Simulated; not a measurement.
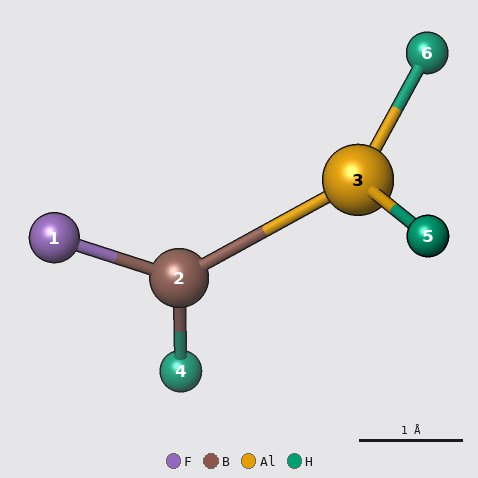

Computed geometry: PBE0-D4/def2-TZVP optimisation. No frequency run is at hand to confirm it as a minimum.

List the bonds and their lengths.

| bond | length (Å) |
| --- | --- |
| F1–B2 | 1.329 |
| B2–Al3 | 2.161 |
| B2–H4 | 1.209 |
| Al3–H5 | 1.592 |
| Al3–H6 | 1.592 |

The PBE0-D4/def2-TZVP relaxation behind this (6 atoms in its input) took 28 s (wall time) on 2 threads of Intel Xeon Platinum 8488C. The host was shared, so the time is rough. The program was a development build.
